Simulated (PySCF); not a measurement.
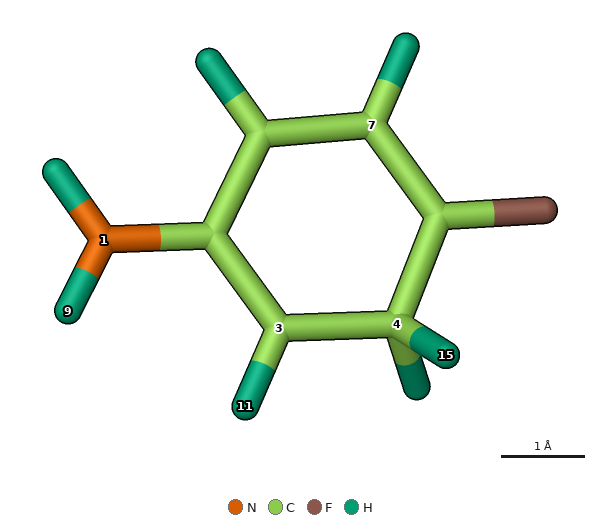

Fig. 1: The structure as given in the input (stick view, seen at a tilt; atoms are numbered from 1 in the order of the input).

# C₆H₇FN (charge +1): geometry relaxation

C₆H₇FN, charge +1, SMILES NC1=CCC(=[F+])C=C1, computed with PBE0-D3(BJ)/def2-SVP geometry optimisation, gas phase (PySCF 2.14.0).

**What the program printed**
```
step   0  E = -386.45019746  max force = 0.017662
step   1  E = -386.45004095  max force = 0.007098
step   2  E = -386.45109825  max force = 0.010108
step   3  E = -386.45004326  max force = 0.021427
step   4  E = -386.45153395  max force = 0.002543
step   5  E = -386.45172797  max force = 0.001758
step   6  E = -386.45176036  max force = 0.001109
step   7  E = -386.45153314  max force = 0.005626
step   8  E = -386.45176325  max force = 0.002543
step   9  E = -386.45180622  max force = 0.001272
step  10  E = -386.45181769  max force = 0.000831
step  11  E = -386.45182148  max force = 0.000159
optimisation converged
```

**Trajectory as extended XYZ (Å, eV, eV/Å), 12 frames, from step=0 to step=11**
```
15
Properties=species:S:1:pos:R:3:forces:R:3 step=0 energy=-10515.84550
N     2.2829   -0.2984   -0.2130    0.2168  -0.1907  -0.0324
C     0.9645   -0.1151   -0.0564    0.0098   0.5464   0.0329
C     0.4067    1.1504    0.0947   -0.1052  -0.5198  -0.0292
C    -1.0283    1.3520    0.2600    0.0888  -0.4709  -0.0497
C    -1.8421    0.1417    0.2566   -0.9082   0.3095   0.1179
F    -3.1393    0.2917    0.3996    0.8937  -0.1519  -0.0946
C    -1.2872   -1.1106    0.1125   -0.3118   0.1540   0.0418
C     0.0817   -1.2334   -0.0393   -0.0582   0.5833   0.0472
H     2.9164    0.4821   -0.2292    0.1834   0.1300  -0.0115
H     2.6694   -1.2192   -0.3285    0.1584  -0.1610  -0.0271
H     1.0406    2.0247    0.0916    0.2658   0.3969   0.0002
H    -1.4059    2.0551   -0.5028   -0.1630   0.1136  -0.2483
H    -1.9216   -1.9843    0.1183   -0.2977  -0.3415   0.0069
H     0.5075   -2.2209   -0.1509    0.1365  -0.4740  -0.0487
H    -1.2288    1.9292    1.1795   -0.1091   0.0759   0.2948
15
Properties=species:S:1:pos:R:3:forces:R:3 step=1 energy=-10515.84124
N     2.2631   -0.3032   -0.4403    0.0244   0.0522  -0.0757
C     0.9547   -0.0849   -0.1968   -0.0200  -0.0521   0.0722
C     0.4162    1.1605    0.0829    0.0768   0.0787  -0.0435
C    -0.9971    1.3327    0.4238   -0.1006   0.1210   0.0956
C    -1.8192    0.1314    0.4916    0.3650  -0.0245   0.3430
F    -2.9916    0.2435    1.0195   -0.3073   0.0362  -0.2723
C    -1.3180   -1.0963    0.1170   -0.0163  -0.0324  -0.0496
C     0.0315   -1.1820   -0.2110    0.0270  -0.1466   0.0172
H     2.9279    0.4577   -0.4344   -0.0057  -0.0126  -0.0008
H     2.6245   -1.2282   -0.6219   -0.0240  -0.0088  -0.0222
H     1.0398    2.0593    0.0541   -0.0357  -0.0394  -0.0085
H    -1.4670    2.0252   -0.3150   -0.0345  -0.0196   0.0149
H    -1.9549   -1.9835    0.1360    0.0336   0.0040   0.0283
H     0.4260   -2.1765   -0.4550   -0.0352   0.0707  -0.0378
H    -1.1280    1.9044    1.3693    0.0525  -0.0268  -0.0608
15
Properties=species:S:1:pos:R:3:forces:R:3 step=2 energy=-10515.87001
N     2.2786   -0.3008   -0.4296   -0.0771   0.1016   0.0044
C     0.9715   -0.0776   -0.1610   -0.0374  -0.2687  -0.0397
C     0.4232    1.1620    0.1179    0.0637   0.2853   0.0189
C    -1.0028    1.3287    0.4289   -0.0706   0.2529   0.0168
C    -1.8306    0.1312    0.4723    0.5198  -0.2157  -0.1499
F    -3.0567    0.2554    0.8321   -0.4953   0.1337   0.0736
C    -1.3134   -1.1019    0.1348    0.1416  -0.0660   0.0129
C     0.0464   -1.1787   -0.1650    0.0472  -0.3363  -0.0198
H     2.9498    0.4570   -0.4385   -0.0860  -0.0577   0.0079
H     2.6331   -1.2283   -0.6233   -0.0761   0.0727   0.0152
H     1.0411    2.0713    0.0972   -0.1231  -0.1933   0.0213
H    -1.4644    2.0070   -0.3347    0.0536  -0.0674   0.1378
H    -1.9519   -1.9944    0.1346    0.1408   0.1588  -0.0015
H     0.4427   -2.1780   -0.4103   -0.0622   0.2336   0.0253
H    -1.1591    1.9082    1.3681    0.0611  -0.0335  -0.1233
15
Properties=species:S:1:pos:R:3:forces:R:3 step=3 energy=-10515.84130
N     2.2089   -0.2062   -0.6741   -0.0593  -0.1913  -0.0023
C     0.9402   -0.0626   -0.2426    0.0617   0.3150  -0.0845
C     0.4210    1.1508    0.2007   -0.2319  -0.3599   0.0063
C    -0.9758    1.2916    0.6384    0.3583  -0.4649  -0.3965
C    -1.7512    0.0592    0.6571   -1.1018   0.0313  -0.0318
F    -3.0027    0.1316    1.0479    0.8527   0.0021  -0.0932
C    -1.2600   -1.1320    0.1639   -0.0098   0.0608   0.1930
C     0.0546   -1.1881   -0.2736   -0.0752   0.5851   0.2560
H     2.8586    0.5636   -0.6788    0.0801   0.0877   0.0028
H     2.5420   -1.1050   -0.9887    0.1126   0.0055  -0.0286
H     1.0296    2.0479    0.1750    0.1917   0.2447   0.0557
H    -1.4843    1.9437   -0.1085   -0.1123   0.0514  -0.0752
H    -1.8953   -2.0128    0.1357   -0.1536  -0.1292  -0.0033
H     0.4296   -2.1282   -0.6635    0.1089  -0.3210  -0.1287
H    -1.0920    1.8842    1.5553   -0.0221   0.0825   0.3302
15
Properties=species:S:1:pos:R:3:forces:R:3 step=4 energy=-10515.88187
N     2.2276   -0.2274   -0.6329   -0.0049  -0.0067  -0.0023
C     0.9487   -0.0607   -0.2376   -0.0073   0.0433  -0.0043
C     0.4219    1.1531    0.1806   -0.0318  -0.0538  -0.0290
C    -0.9814    1.2911    0.5821    0.0283  -0.0463  -0.0517
C    -1.7862    0.0760    0.5979   -0.1253   0.0645  -0.0234
F    -3.0164    0.1784    0.9948    0.1308  -0.0364  -0.0187
C    -1.2791   -1.1279    0.1582   -0.0155  -0.0033   0.0534
C     0.0501   -1.1781   -0.2467    0.0031   0.0556   0.0353
H     2.8802    0.5433   -0.6350    0.0067   0.0067  -0.0017
H     2.5766   -1.1300   -0.9202    0.0151  -0.0031  -0.0035
H     1.0373    2.0552    0.1844    0.0195   0.0252   0.0202
H    -1.4869    1.9740   -0.1425   -0.0148   0.0328   0.0070
H    -1.9096   -2.0180    0.1410   -0.0151  -0.0195  -0.0033
H     0.4360   -2.1409   -0.5954    0.0091  -0.0294  -0.0081
H    -1.0983    1.8538    1.5303    0.0025  -0.0294   0.0302
15
Properties=species:S:1:pos:R:3:forces:R:3 step=5 energy=-10515.88715
N     2.2456   -0.2060   -0.5793    0.0252  -0.0024  -0.0037
C     0.9562   -0.0510   -0.2162   -0.0030   0.0270   0.0111
C     0.3988    1.1641    0.1531    0.0227  -0.0255  -0.0011
C    -1.0130    1.2884    0.5234   -0.0339   0.0187  -0.0407
C    -1.8085    0.0680    0.5204    0.0238  -0.0250   0.0904
F    -3.0508    0.1604    0.8708   -0.0047   0.0157  -0.0174
C    -1.2626   -1.1447    0.1596   -0.0252   0.0040  -0.0384
C     0.0804   -1.1856   -0.1984   -0.0220   0.0090  -0.0203
H     2.8830    0.5772   -0.5941    0.0064   0.0081  -0.0029
H     2.6183   -1.1092   -0.8324    0.0068  -0.0097  -0.0015
H     1.0047    2.0731    0.1663   -0.0022   0.0154  -0.0079
H    -1.5166    2.0069   -0.1643   -0.0007   0.0223   0.0061
H    -1.8785   -2.0452    0.1528   -0.0036  -0.0240   0.0091
H     0.4945   -2.1560   -0.4909    0.0130  -0.0142   0.0103
H    -1.1328    1.8040    1.5006   -0.0027  -0.0194   0.0069
15
Properties=species:S:1:pos:R:3:forces:R:3 step=6 energy=-10515.88803
N     2.2395   -0.1740   -0.6221   -0.0042   0.0087  -0.0037
C     0.9526   -0.0338   -0.2409   -0.0031  -0.0311   0.0061
C     0.3861    1.1704    0.1472    0.0131   0.0376   0.0057
C    -1.0191    1.2726    0.5523   -0.0101   0.0342  -0.0003
C    -1.7999    0.0430    0.5539    0.0542  -0.0498  -0.0270
F    -3.0327    0.1142    0.9364   -0.0570   0.0267   0.0145
C    -1.2507   -1.1578    0.1589    0.0224  -0.0086   0.0050
C     0.0871   -1.1777   -0.2226   -0.0036  -0.0360  -0.0112
H     2.8693    0.6157   -0.6406   -0.0091  -0.0026   0.0012
H     2.6181   -1.0721   -0.8861   -0.0092   0.0095  -0.0004
H     0.9791    2.0891    0.1556   -0.0170  -0.0168  -0.0047
H    -1.5476    2.0074   -0.0986   -0.0022  -0.0104   0.0190
H    -1.8552   -2.0673    0.1557    0.0154   0.0135   0.0014
H     0.5078   -2.1421   -0.5290   -0.0032   0.0240   0.0011
H    -1.1158    1.7565    1.5490    0.0137   0.0013  -0.0068
15
Properties=species:S:1:pos:R:3:forces:R:3 step=7 energy=-10515.88185
N     2.1722   -0.0017   -0.8628   -0.0765   0.0263   0.0133
C     0.9184    0.0504   -0.3606    0.0023  -0.1456  -0.0254
C     0.3286    1.1941    0.1522   -0.0305   0.1403   0.0295
C    -1.0243    1.1840    0.7245    0.0826   0.0269   0.0749
C    -1.7323   -0.0892    0.7305    0.0486  -0.0571  -0.2893
F    -2.9073   -0.1235    1.2627   -0.1665   0.0683   0.0670
C    -1.1808   -1.2223    0.1708    0.1282  -0.0305   0.0984
C     0.1097   -1.1373   -0.3447    0.0588  -0.1128   0.0264
H     2.7630    0.8184   -0.8869   -0.0371  -0.0303   0.0126
H     2.5679   -0.8652   -1.2085   -0.0370   0.0474   0.0076
H     0.8627    2.1505    0.1492   -0.0304  -0.0824   0.0134
H    -1.6646    1.9522    0.2319    0.0107  -0.0822   0.0311
H    -1.7336   -2.1669    0.1699    0.0503   0.0929  -0.0152
H     0.5465   -2.0587   -0.7520   -0.0383   0.0942  -0.0167
H    -1.0050    1.5555    1.7746    0.0348   0.0445  -0.0277
15
Properties=species:S:1:pos:R:3:forces:R:3 step=8 energy=-10515.88811
N     2.2151   -0.0954   -0.7267   -0.0387   0.0165   0.0036
C     0.9401    0.0036   -0.2931   -0.0012  -0.0707  -0.0072
C     0.3567    1.1834    0.1414   -0.0180   0.0695   0.0098
C    -1.0291    1.2347    0.6205    0.0381   0.0099   0.0442
C    -1.7741   -0.0175    0.6300    0.0245  -0.0148  -0.1307
F    -2.9873    0.0105    1.0745   -0.0501   0.0179   0.0156
C    -1.2153   -1.1912    0.1717    0.0549  -0.0189   0.0527
C     0.1045   -1.1634   -0.2685    0.0233  -0.0527   0.0122
H     2.8244    0.7103   -0.7518   -0.0200  -0.0127   0.0048
H     2.6060   -0.9788   -1.0219   -0.0187   0.0234   0.0013
H     0.9210    2.1206    0.1390   -0.0188  -0.0365   0.0030
H    -1.6129    1.9862    0.0407    0.0003  -0.0384   0.0184
H    -1.7937   -2.1185    0.1749    0.0249   0.0426  -0.0058
H     0.5385   -2.1097   -0.6129   -0.0181   0.0456  -0.0096
H    -1.0745    1.6676    1.6450    0.0177   0.0193  -0.0122
15
Properties=species:S:1:pos:R:3:forces:R:3 step=9 energy=-10515.88928
N     2.2135   -0.0992   -0.7247   -0.0208   0.0082   0.0020
C     0.9399   -0.0010   -0.2889    0.0038  -0.0215  -0.0059
C     0.3596    1.1815    0.1438   -0.0237   0.0203  -0.0009
C    -1.0265    1.2366    0.6182    0.0272  -0.0156   0.0249
C    -1.7757   -0.0134    0.6218   -0.0190   0.0412  -0.0654
F    -2.9954    0.0260    1.0512    0.0037  -0.0289   0.0044
C    -1.2156   -1.1911    0.1762    0.0228  -0.0120   0.0399
C     0.1051   -1.1677   -0.2604    0.0201  -0.0087   0.0138
H     2.8210    0.7075   -0.7514   -0.0069  -0.0061   0.0010
H     2.6043   -0.9817   -1.0216   -0.0072   0.0089  -0.0026
H     0.9263    2.1163    0.1416    0.0003  -0.0118   0.0033
H    -1.6079    1.9886    0.0381   -0.0016  -0.0146   0.0031
H    -1.7953   -2.1165    0.1791    0.0046   0.0177  -0.0046
H     0.5394   -2.1138   -0.6023   -0.0112   0.0142  -0.0092
H    -1.0732    1.6702    1.6422    0.0079   0.0087  -0.0038
15
Properties=species:S:1:pos:R:3:forces:R:3 step=10 energy=-10515.88959
N     2.2148   -0.1068   -0.7151    0.0039   0.0018  -0.0020
C     0.9417   -0.0060   -0.2805   -0.0039   0.0136  -0.0005
C     0.3643    1.1786    0.1512    0.0046  -0.0077  -0.0051
C    -1.0245    1.2406    0.6146   -0.0102   0.0073  -0.0117
C    -1.7797   -0.0049    0.6091    0.0005  -0.0428   0.0142
F    -3.0045    0.0343    1.0240    0.0076   0.0147   0.0055
C    -1.2172   -1.1871    0.1782    0.0032   0.0083  -0.0048
C     0.1052   -1.1706   -0.2518   -0.0052   0.0059   0.0023
H     2.8237    0.6985   -0.7422    0.0009   0.0026  -0.0012
H     2.6019   -0.9890   -1.0167    0.0013  -0.0008  -0.0026
H     0.9367    2.1094    0.1536    0.0004   0.0038   0.0024
H    -1.5967    1.9890    0.0210   -0.0006   0.0070   0.0010
H    -1.8018   -2.1087    0.1778   -0.0030  -0.0044   0.0003
H     0.5364   -2.1178   -0.5926    0.0028  -0.0049  -0.0001
H    -1.0811    1.6838    1.6336   -0.0022  -0.0044   0.0023
15
Properties=species:S:1:pos:R:3:forces:R:3 step=11 energy=-10515.88969
N     2.2152   -0.1025   -0.7155    0.0000   0.0035  -0.0013
C     0.9415   -0.0038   -0.2818   -0.0005   0.0016  -0.0025
C     0.3608    1.1804    0.1464   -0.0015   0.0023  -0.0004
C    -1.0275    1.2390    0.6116    0.0006  -0.0039   0.0005
C    -1.7797   -0.0087    0.6084   -0.0020   0.0041   0.0038
F    -3.0045    0.0316    1.0231    0.0019  -0.0082   0.0053
C    -1.2143   -1.1903    0.1806    0.0008  -0.0022  -0.0007
C     0.1083   -1.1707   -0.2492    0.0005   0.0022  -0.0018
H     2.8216    0.7047   -0.7460   -0.0004   0.0011  -0.0013
H     2.6040   -0.9840   -1.0171   -0.0001   0.0004  -0.0017
H     0.9306    2.1129    0.1475    0.0000   0.0008  -0.0009
H    -1.6032    1.9911    0.0265   -0.0004  -0.0006  -0.0009
H    -1.7962   -2.1138    0.1826    0.0004  -0.0004   0.0004
H     0.5425   -2.1178   -0.5868    0.0008  -0.0005   0.0005
H    -1.0799    1.6749    1.6343   -0.0002  -0.0001   0.0011
```

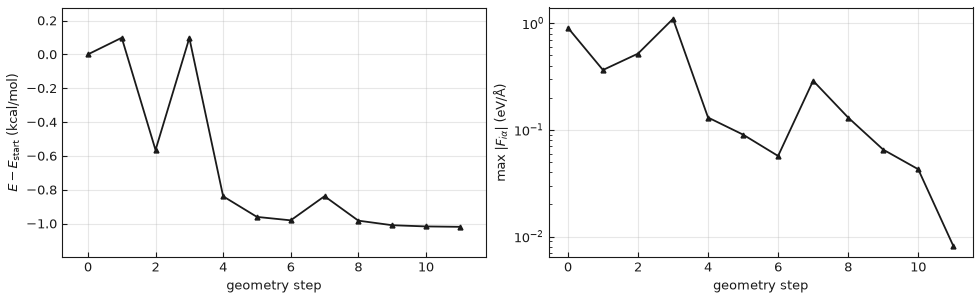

Fig. 2: Progress of the relaxation, step by step (steps are counted from 0).

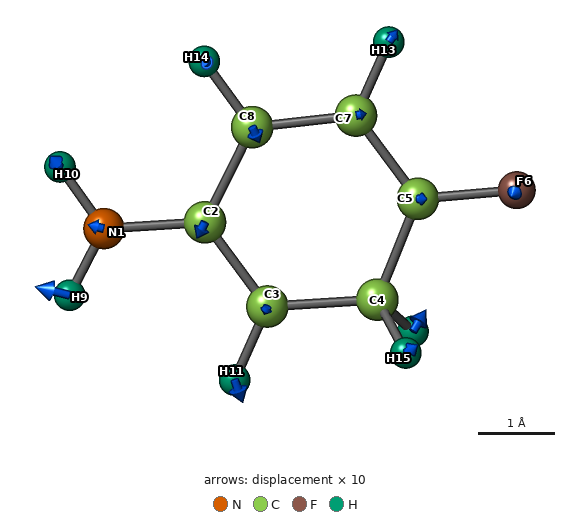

Fig. 3: The starting structure with the displacements as blue arrows, magnified 10 times (ball-and-stick view, seen at a tilt). The two geometries are laid on each other by the best rigid fit. The energy falls by 1.02 kcal/mol in 11 geometry steps. Largest force component: 0.91 eV/Å at the start, 0.0082 eV/Å at the end. The largest move after the best rigid fit is that of H9, 0.049 Å. Largest moves by element: H 0.049 Å, C 0.026 Å, N 0.023 Å, F 0.022 Å. Among the contacts that change: C5–F6 1.314 → 1.294 Å, C8–H14 1.081 → 1.095 Å, C3–H11 1.080 → 1.093 Å, C2–C8 1.425 → 1.434 Å. (Atoms are counted from 1 in the order of the input.)

This output came from the following input.

**Input file**
```
{"job": {"xc": "PBE0", "basis": "def2-SVP", "d3": "d3bj", "grid": 1, "kind": "geom"}, "charge": 1, "multiplicity": 1}
N      2.282943    -0.298387    -0.213017
C      0.964540    -0.115140    -0.056430
C      0.406726     1.150438     0.094696
C     -1.028271     1.352029     0.260032
C     -1.842059     0.141678     0.256647
F     -3.139276     0.291684     0.399587
C     -1.287166    -1.110566     0.112520
C      0.081663    -1.233423    -0.039335
H      2.916355     0.482122    -0.229196
H      2.669377    -1.219202    -0.328509
H      1.040627     2.024726     0.091556
H     -1.405865     2.055069    -0.502789
H     -1.921622    -1.984341     0.118259
H      0.507506    -2.220911    -0.150916
H     -1.228833     1.929201     1.179468
```

The first line tells a small driver script what to run in PySCF; the rest is the geometry in Å.

Launch command:
```bash
OMP_NUM_THREADS=1 python <driver script> task.json out
```

**Summary**

| quantity | value |
| --- | --- |
| outcome | converged |
| total energy | −386.451821 hartree |
| point group | Cs |
| hardware | 1 CPU thread, shared host |
| wall time | 3.3 min |
| peak memory | 0.72 GiB |

Hardware: one thread of Arm Neoverse N1. The machine was shared with other jobs.
